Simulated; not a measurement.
# C2H5AlF (SMILES C[CH2][Al][F]) (doublet): what the fields show

Input file:

```
crystal:
  periodic: [false, false, false]
  atoms:
    - {symbol: C, position_ang: [-1.883636, -0.409463, -1.541136]}
    - {symbol: C, position_ang: [-0.783090, -1.467686, -1.395749]}
    - {symbol: Al, position_ang: [-1.343715, -3.057846, -0.318877]}
    - {symbol: F, position_ang: [-2.826235, -2.907526, 0.456143]}
    - {symbol: H, position_ang: [-1.530317, 0.464630, -2.115853]}
    - {symbol: H, position_ang: [-2.767926, -0.807474, -2.064354]}
    - {symbol: H, position_ang: [-2.230458, -0.042116, -0.562421]}
    - {symbol: H, position_ang: [0.112446, -1.057852, -0.892139]}
    - {symbol: H, position_ang: [-0.430399, -1.834527, -2.376262]}
basis:
  gaussian: {orbitals: def2-TZVPD}
magnetization: {spin_polarized: true, initial_magnetization: 1}
hamiltonian: {xc: {name: PBE0}}
output: {forces: true, orbitals: {seedname: orbitals}}
```

Launched as:

```sh
dft run input.yaml --threads 2 --pin off --max-ram 4350MiB --events-out events.jsonl --progress --plain --runs-dir runs
```

Geometry: B3LYP-D3(BJ)/def2-SVP.

These are results of an electronic-structure code, isolated molecule in a Gaussian basis; Kohn-Sham density functional theory, functional PBE0, not measurements.

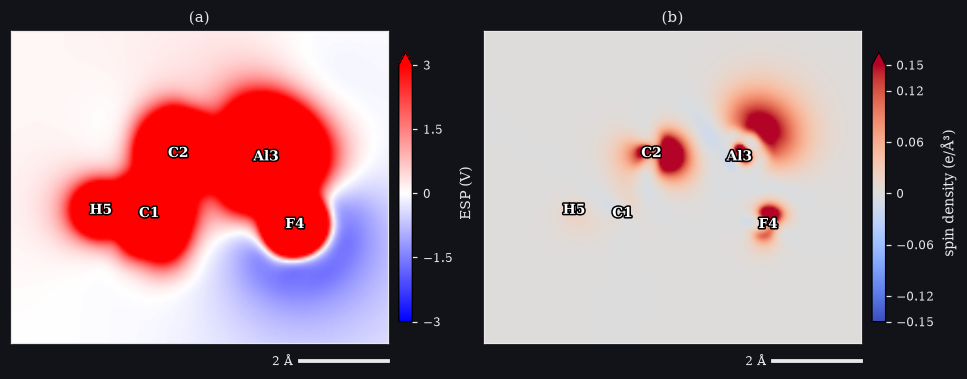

Figure 1. (a) molecular electrostatic potential; (b) spin density on the plane of atoms C2, Al3 and F4.

Interpret the plot.

Answer.
- The section cuts through C, Al, F and H sites.
- The unpaired spin (1 electron) lies mostly on Al3 (about 0.8) and C2 (about 0.1), in electrons by Hirshfeld's partition.
- In this plane, outside the dense part of the molecule, the potential is most negative (−1.7 V) near F4.

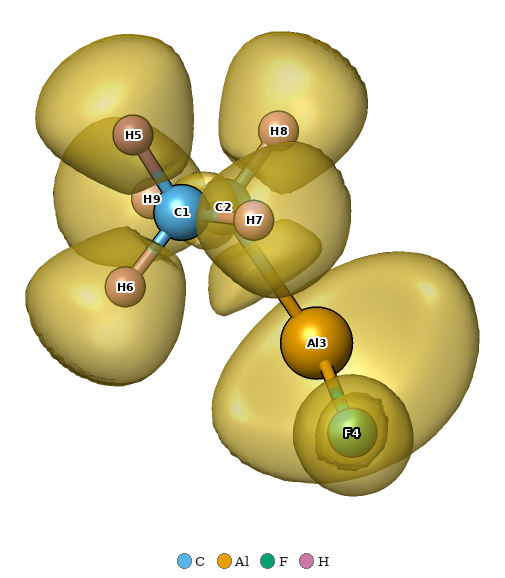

Figure 2. Isosurface of the electron localisation function at 0.8 (yellow), seen at an oblique angle. Only the valence region is drawn (cores and ρ < 0.01 e/Å³ removed).

Identify the bonds, lone pairs and shells in this picture.

Answer. At this value the surface marks out one region between bonded Al–C atoms (shared pairs), one region between bonded C–C atoms (shared pairs), five regions around hydrogen nuclei, one lobe on Al, pointing away from the bonds (non-bonding electrons) and one region wrapped around F (its valence shell).


C–C (1.53 Å): the ELF peaks at about 0.95 between the atoms, as expected for localised, covalent bonding. Al–F (1.68 Å): the ELF peaks at about 0.85 in the valence shell of F, 0.6 Å from its nucleus, and is about 0.35 at the midpoint.

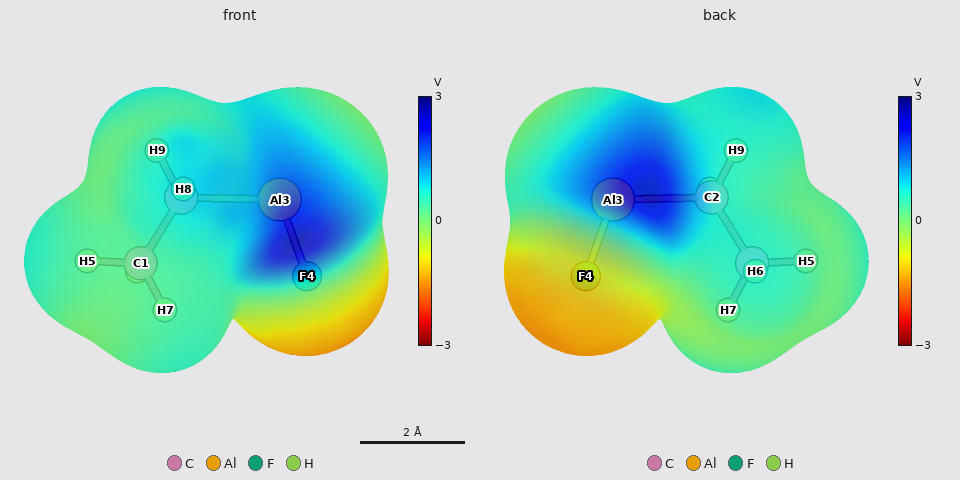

Figure 3. The molecular electrostatic potential painted on the density surface at 0.002 e/bohr³, seen from the front and from behind; the colour scale runs from red (negative) to blue (positive).

Which sites attract a positive test charge, and which a negative one?

Answer. A positive charge is drawn to the negative regions and a negative charge to the positive ones. The most negative region (about −1.5 V, or −35 kcal/mol for a unit charge) lies over F4, the most positive (about +2.5 V, or +58 kcal/mol for a unit charge) over Al3.

Cost: the run behind this (9 atoms in its input) took 7.2 s of wall time on 2 threads of Arm Neoverse V2. The host was shared, so the time is rough. The program was a development build.
